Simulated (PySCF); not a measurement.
**CHBClNO (SMILES O=C=NBCl) at 5 levels**

Wanted: a comparison of 5 runs (HF/3-21G, HF/def2-SVP, B3LYP/6-31G*, B3LYP/def2-SVP, PBE0/def2-SVP) of CHBClNO. 

The calculation is run with PySCF 2.14.0.

### 1 The molecule

CHBClNO has 6 atoms, charge 0, and is taken as a singlet. SMILES: `O=C=NBCl`. The coordinates come from a PBE0-D4/def2-TZVP relaxation. This is one conformer, not always the lowest.

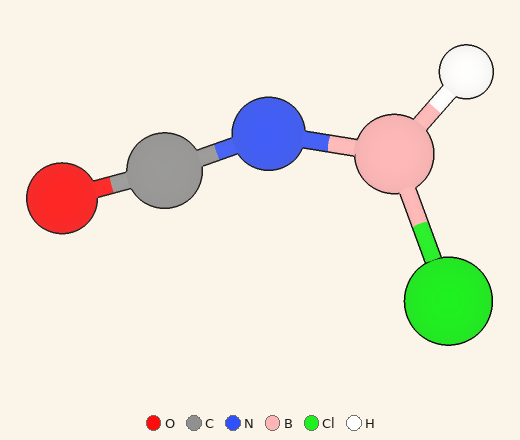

The structure, seen from a chosen angle (oxygen red, carbon grey, nitrogen blue, boron pink, chlorine green, hydrogen white).

### 2 Energy and gradient at HF/3-21G (run 1)

run.py reads:

```python
from pyscf import gto

system = gto.Mole()
system.atom = '''
O       -0.576200      -2.573500      -0.042300
C       -0.208400      -1.485700       0.108200
N        0.227800      -0.389200       0.333900
B        0.287300       0.988100       0.065000
Cl      -0.690300       1.696500      -1.203300
H        1.001700       1.700000       0.692200
'''
system.basis = '3-21g'
system.charge = 0
system.verbose = 4
system.max_memory = 1860
system.spin = 0
system.build()

mf = system.RHF()
mf.conv_tol = 1e-10
mf.kernel()
if not mf.converged:
    mf = mf.newton().run(mf.mo_coeff, mf.mo_occ)

etot = mf.e_tot
print('Final energy', etot)
grad = mf.nuc_grad_method().kernel()
dip = mf.dip_moment()
pop, q = mf.mulliken_pop()
```

The run is started by

```bash
$ OMP_NUM_THREADS=1 python run.py
```

The log of the run:

```text
PySCF version 2.14.0

[... 64 lines left out ...]
converged SCF energy = -648.740444397283
Final energy -648.740444397283
[... 12 lines left out ...]
Dipole moment(X, Y, Z, Debye):  0.83876,  0.02383,  0.93292
[... 19 lines left out ...]
pop of  2 N 1s            1.98859
pop of  2 N 2s            0.37341
pop of  2 N 3s            1.30742
pop of  2 N 2px           0.62420
pop of  2 N 2py           0.61470
pop of  2 N 2pz           0.63101
pop of  2 N 3px           0.84916
pop of  2 N 3py           0.60318
pop of  2 N 3pz           0.87408
pop of  3 B 1s            1.98730
pop of  3 B 2s            0.42138
pop of  3 B 3s            0.41131
pop of  3 B 2px           0.32345
pop of  3 B 2py           0.50810
pop of  3 B 2pz           0.34720
pop of  3 B 3px           0.15889
pop of  3 B 3py           0.11954
pop of  3 B 3pz           0.13236
pop of  4 Cl 1s           1.99860
pop of  4 Cl 2s           1.95913
pop of  4 Cl 3s           1.12007
pop of  4 Cl 4s           0.90941
pop of  4 Cl 2px          1.96858
pop of  4 Cl 2py          1.97039
pop of  4 Cl 2pz          1.96742
pop of  4 Cl 3px          1.01241
pop of  4 Cl 3py          1.07246
pop of  4 Cl 3pz          0.98390
pop of  4 Cl 4px          0.77416
pop of  4 Cl 4py          0.80927
pop of  4 Cl 4pz          0.70781
pop of  5 H 1s            0.45968
pop of  5 H 2s            0.53511
 ** Mulliken atomic charges  **
charge of    0O =     -0.54134
charge of    1C =      1.06506
charge of    2N =     -0.86576
charge of    3B =      0.59047
charge of    4Cl =     -0.25362
charge of    5H =      0.00520
```

Wall time 1.7 s (1 thread of Intel Xeon at 2.70GHz, shared host); peak memory 0.12 GiB.

### 3 Energy and gradient at HF/def2-SVP (run 2)

job.py reads:

```python
from pyscf import gto

mol = gto.M(
    atom='''
O   -0.576200  -2.573500  -0.042300
C   -0.208400  -1.485700   0.108200
N    0.227800  -0.389200   0.333900
B    0.287300   0.988100   0.065000
Cl  -0.690300   1.696500  -1.203300
H    1.001700   1.700000   0.692200
''',
    charge=0,
    max_memory=1860,
    verbose=4,
    basis='def2-svp',
)

mf = mol.RHF()
mf.conv_tol = 1e-10
mf.kernel()
if not mf.converged:
    mf = mf.newton().run(mf.mo_coeff, mf.mo_occ)

e_final = mf.e_tot
print('E(%s) = %.9f' % ('HF', e_final))
grad = mf.nuc_grad_method().kernel()
dip = mf.dip_moment()
pop, q = mf.mulliken_pop()
```

The run is started by

```bash
$ OMP_NUM_THREADS=1 python job.py
```

The log of the run:

```text
PySCF version 2.14.0

[... 66 lines left out ...]
converged SCF energy = -651.741545682612
[... 13 lines left out ...]
Dipole moment(X, Y, Z, Debye):  0.54726,  0.65169,  0.45484
[... 47 lines left out ...]
pop of  3 B 2py           0.63555
pop of  3 B 2pz           0.41030
pop of  3 B 3px           0.09134
pop of  3 B 3py           0.08714
pop of  3 B 3pz           0.07304
pop of  3 B 3dxy          0.03087
pop of  3 B 3dyz          0.03558
pop of  3 B 3dz^2         0.02189
pop of  3 B 3dxz          0.01645
pop of  3 B 3dx2-y2       0.03117
pop of  4 Cl 1s           1.99945
pop of  4 Cl 2s           1.99139
pop of  4 Cl 3s           1.20125
pop of  4 Cl 4s           0.72863
pop of  4 Cl 2px          1.98054
pop of  4 Cl 2py          1.98160
pop of  4 Cl 2pz          1.97987
pop of  4 Cl 3px          0.69617
pop of  4 Cl 3py          0.74172
pop of  4 Cl 3pz          0.67253
pop of  4 Cl 4px          1.06176
pop of  4 Cl 4py          1.12265
pop of  4 Cl 4pz          0.99232
pop of  4 Cl 3dxy         0.00380
pop of  4 Cl 3dyz         0.00558
pop of  4 Cl 3dz^2        0.00426
pop of  4 Cl 3dxz         0.00809
pop of  4 Cl 3dx2-y2      0.00195
pop of  5 H 1s            0.75571
pop of  5 H 2s            0.30061
pop of  5 H 2px           0.00567
pop of  5 H 2py           0.00523
pop of  5 H 2pz           0.00466
 ** Mulliken atomic charges  **
charge of    0O =     -0.26231
charge of    1C =      0.48515
charge of    2N =     -0.33003
charge of    3B =      0.35262
charge of    4Cl =     -0.17356
charge of    5H =     -0.07187
```

Wall time 4.8 s (1 thread of Intel Xeon at 2.70GHz, shared host); peak memory 0.16 GiB.

Run 3 isn't shown in full; the table further down has it.

### 4 Energy and gradient at B3LYP/def2-SVP (run 4)

job.py reads:

```python
# O=C=NBCl
from pyscf import gto, dft

mol = gto.M(
    atom=[
    ('O', (-0.576200, -2.573500, -0.042300)),
    ('C', (-0.208400, -1.485700, 0.108200)),
    ('N', (0.227800, -0.389200, 0.333900)),
    ('B', (0.287300, 0.988100, 0.065000)),
    ('Cl', (-0.690300, 1.696500, -1.203300)),
    ('H', (1.001700, 1.700000, 0.692200)),
],
    charge=0,
    verbose=4,
    basis='def2-svp',
    spin=0,
    max_memory=1860,
)

myscf = dft.RKS(mol)
myscf.xc = 'b3lyp'
myscf.grids.level = 5
myscf.conv_tol = 1e-10
myscf.kernel()
if not myscf.converged:
    myscf = myscf.newton().run(myscf.mo_coeff, myscf.mo_occ)

e_tot = myscf.e_tot
print('E = %.10f Eh' % e_tot)
grad = myscf.nuc_grad_method().kernel()
myscf.analyze()
```

The run is started by

```bash
$ OMP_NUM_THREADS=1 python job.py
```

The log of the run:

```text
PySCF version 2.14.0

[... 96 lines left out ...]
Two-electron Coulomb Energy =          462.543849001478691
[... 9 lines left out ...]
MO #7   energy= -7.22964999851341  occ= 2
[... 7 lines left out ...]
MO #15  energy= -0.498200597781854 occ= 2
[... 7 lines left out ...]
MO #23  energy= -0.0683336530866225 occ= 0
[... 7 lines left out ...]
MO #31  energy= 0.259063273160496  occ= 0
[... 7 lines left out ...]
MO #39  energy= 0.629047656613272  occ= 0
[... 7 lines left out ...]
MO #47  energy= 0.891038283724123  occ= 0
[... 7 lines left out ...]
MO #55  energy= 1.14571059100335   occ= 0
[... 7 lines left out ...]
MO #63  energy= 1.63686608220409   occ= 0
[... 7 lines left out ...]
MO #71  energy= 2.58375019727125   occ= 0
[... 7 lines left out ...]
MO #79  energy= 3.80259662804506   occ= 0
[... 49 lines left out ...]
pop of  3 B 2pz           0.61756
pop of  3 B 3px           0.00889
pop of  3 B 3py           0.01753
pop of  3 B 3pz           0.01186
pop of  3 B 3dxy          0.00242
pop of  3 B 3dyz          0.00270
pop of  3 B 3dz^2         0.00230
pop of  3 B 3dxz          0.00282
pop of  3 B 3dx2-y2       0.00243
pop of  4 Cl 1s           2.00000
pop of  4 Cl 2s           1.99982
pop of  4 Cl 3s           1.80626
pop of  4 Cl 4s           0.00512
pop of  4 Cl 2px          1.99992
pop of  4 Cl 2py          1.99993
pop of  4 Cl 2pz          1.99992
pop of  4 Cl 3px          1.72388
pop of  4 Cl 3py          1.86470
pop of  4 Cl 3pz          1.64188
pop of  4 Cl 4px          0.00178
pop of  4 Cl 4py          0.00194
pop of  4 Cl 4pz          0.00239
pop of  4 Cl 3dxy         0.00177
pop of  4 Cl 3dyz         0.00253
pop of  4 Cl 3dz^2        0.00217
pop of  4 Cl 3dxz         0.00370
pop of  4 Cl 3dx2-y2      0.00093
pop of  5 H 1s            0.98288
pop of  5 H 2s            0.00804
pop of  5 H 2px           0.00083
pop of  5 H 2py           0.00104
pop of  5 H 2pz           0.00067
 ** Mulliken atomic charges  **
charge of    0O =     -0.29596
charge of    1C =      0.50632
charge of    2N =     -0.27651
charge of    3B =      0.11825
charge of    4Cl =     -0.05865
charge of    5H =      0.00654
Dipole moment(X, Y, Z, Debye):  0.29472,  0.32736,  0.25077
```

Wall time 23 s (1 thread of Intel Xeon at 2.70GHz, shared host); peak memory 0.77 GiB.

### 5 Energy and forces at PBE0/def2-SVP (run 5)

job.py reads:

```python
from pyscf import gto, dft

molecule = gto.M(
    atom='''
O     -1.088860    -4.863210    -0.079935
C     -0.393819    -2.807566     0.204468
N      0.430480    -0.735481     0.630980
B      0.542918     1.867238     0.122832
Cl    -1.304478     3.205920    -2.273907
H      1.892939     3.212534     1.308068
''',
    max_memory=1860,
    verbose=3,
    spin=0,
    unit='bohr',
    basis='def2-svp',
)

myscf = dft.RKS(molecule, xc='pbe0')
myscf.conv_tol = 1e-10
myscf.grids.level = 5
myscf.kernel()
if not myscf.converged:
    myscf = myscf.newton().run(myscf.mo_coeff, myscf.mo_occ)

etot = myscf.e_tot
print('Final energy', etot)
grad = myscf.nuc_grad_method().kernel()
dip = myscf.dip_moment()
pop, q = myscf.mulliken_pop()
```

The run is started by

```bash
$ OMP_NUM_THREADS=1 python job.py
```

The log of the run:

```text
converged SCF energy = -653.153828708138
Final energy -653.1538287081385
--------------- RKS gradients ---------------
         x                y                z
0 O     0.0022598608     0.0066249131     0.0009595235
1 C     0.0009482992     0.0055368228    -0.0003433532
2 N    -0.0015999160    -0.0070938995    -0.0000238003
3 B     0.0009555957    -0.0002328690     0.0011169463
4 Cl     0.0014943835    -0.0008743439     0.0018884008
5 H    -0.0040570610    -0.0039624329    -0.0035958384
----------------------------------------------
Dipole moment(X, Y, Z, Debye):  0.33028,  0.31118,  0.29444
 ** Mulliken pop  **
pop of  0 O 1s            1.98868
pop of  0 O 2s            1.12091
pop of  0 O 3s            0.59881
pop of  0 O 2px           0.94506
pop of  0 O 2py           0.92191
pop of  0 O 2pz           0.95114
pop of  0 O 3px           0.56650
pop of  0 O 3py           0.41019
pop of  0 O 3pz           0.58456
pop of  0 O 3dxy          0.00698
pop of  0 O 3dyz          0.00629
pop of  0 O 3dz^2         0.00252
pop of  0 O 3dxz          0.00082
pop of  0 O 3dx2-y2       0.00698
pop of  1 C 1s            1.98626
pop of  1 C 2s            0.93900
pop of  1 C 3s            0.08866
pop of  1 C 2px           0.60397
pop of  1 C 2py           0.81596
pop of  1 C 2pz           0.58642
pop of  1 C 3px           0.23482
pop of  1 C 3py           0.17809
pop of  1 C 3pz           0.24223
pop of  1 C 3dxy          0.03695
pop of  1 C 3dyz          0.04306
pop of  1 C 3dz^2         0.00863
pop of  1 C 3dxz          0.00692
pop of  1 C 3dx2-y2       0.03125
pop of  2 N 1s            1.98685
pop of  2 N 2s            0.98454
pop of  2 N 3s            0.35789
pop of  2 N 2px           0.83074
pop of  2 N 2py           0.81446
pop of  2 N 2pz           0.83969
pop of  2 N 3px           0.54415
pop of  2 N 3py           0.12505
pop of  2 N 3pz           0.57226
pop of  2 N 3dxy          0.00543
pop of  2 N 3dyz          0.00540
pop of  2 N 3dz^2         0.00248
pop of  2 N 3dxz          0.00156
pop of  2 N 3dx2-y2       0.00522
pop of  3 B 1s            1.98620
pop of  3 B 2s            0.83392
pop of  3 B 3s            0.09368
pop of  3 B 2px           0.42767
pop of  3 B 2py           0.66452
pop of  3 B 2pz           0.45255
pop of  3 B 3px           0.12157
pop of  3 B 3py           0.11600
pop of  3 B 3pz           0.10140
pop of  3 B 3dxy          0.02674
pop of  3 B 3dyz          0.03144
pop of  3 B 3dz^2         0.01920
pop of  3 B 3dxz          0.01320
pop of  3 B 3dx2-y2       0.02650
pop of  4 Cl 1s           1.99940
pop of  4 Cl 2s           1.98516
pop of  4 Cl 3s           1.25883
pop of  4 Cl 4s           0.67347
pop of  4 Cl 2px          1.97702
pop of  4 Cl 2py          1.97826
pop of  4 Cl 2pz          1.97632
pop of  4 Cl 3px          0.71106
pop of  4 Cl 3py          0.76125
pop of  4 Cl 3pz          0.68778
pop of  4 Cl 4px          1.01546
pop of  4 Cl 4py          1.08851
pop of  4 Cl 4pz          0.94756
pop of  4 Cl 3dxy         0.00329
pop of  4 Cl 3dyz         0.00488
pop of  4 Cl 3dz^2        0.00430
pop of  4 Cl 3dxz         0.00685
pop of  4 Cl 3dx2-y2      0.00232
pop of  5 H 1s            0.74204
pop of  5 H 2s            0.25845
pop of  5 H 2px           0.00508
pop of  5 H 2py           0.00459
pop of  5 H 2pz           0.00424
 ** Mulliken atomic charges  **
charge of    0O =     -0.11136
charge of    1C =      0.19779
charge of    2N =     -0.07572
charge of    3B =      0.08541
charge of    4Cl =     -0.08172
charge of    5H =     -0.01441
```

It took 24 s on 1 thread of Intel Xeon at 2.70GHz, shared host; peak memory 0.77 GiB.

### 6 Overview of the runs

```csv
run,level,integration grid,energy (Eh),dipole moment (D),HOMO energy (eV),LUMO energy (eV),wall time
1,HF/3-21G,–,-648.740444,1.25,-12.32,1.86,1.7 s
2,HF/def2-SVP,–,-651.741546,0.96,-12.43,2.05,4.8 s
3,B3LYP/6-31G* (spherical functions),5,-653.802708,0.68,-8.67,-1.85,23 s
4,B3LYP/def2-SVP,5,-653.541830,0.51,-8.68,-1.86,23 s
5,PBE0/def2-SVP,5,-653.153829,0.54,-9.03,-1.73,24 s
```

### 7 Results

| quantity | value |
| --- | --- |
| run 5: total energy | -653.15383 Eh |
| run 5: dipole moment | 0.54 D |
| run 5: HOMO energy | -9.03 eV |
| run 5: LUMO energy | -1.73 eV |
| run 5: HOMO–LUMO gap | 7.30 eV |
| run 5: largest force on an atom | 0.374 eV/Å |

What this shows: The dipole moment (its size) runs from 0.51 D (B3LYP/def2-SVP) to 1.25 D (HF/3-21G). The two ends differ in method and basis. The HOMO–LUMO gap runs from 6.82 eV (B3LYP/6-31G*) to 14.49 eV (HF/def2-SVP). Totals of different functionals can't be ranked against each other. All runs together took 76 s, the longest 24 s.
